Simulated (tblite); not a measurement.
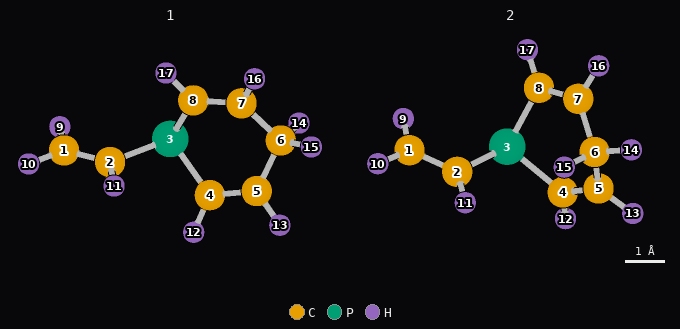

Two geometries of C₇H₉P, drawn at one scale. One is the start of a relaxation, the other its converged end. Style: ball-and-stick. Shown at a tilt.

All numbers below come from GFN2-xTB geometry optimisation, gas phase in tblite. 

Question: Which geometry has the lower energy?

Answer: Structure 1 is the relaxed one. H15 moves most after the best rigid fit: 2.37 Å. By element the largest moves are H 2.37 Å, C 0.93 Å, P 0.22 Å. Some distances before and after: P3–C4 1.870 → 1.817 Å, C1–C2 1.361 → 1.322 Å, C7–C8 1.358 → 1.326 Å, C1–H9 1.104 → 1.078 Å. Bond angles that change, for instance: C2–P3–C4 112.4° → 97.6°, P3–C8–C7 113.5° → 122.1°, P3–C4–C5 114.3° → 122.3°. Groups turn about C5–C6 by about 85°, C6–C7 by about 85°, P3–C4 by about 55°. Over 116 geometry steps the energy falls by 22.4 kcal/mol.
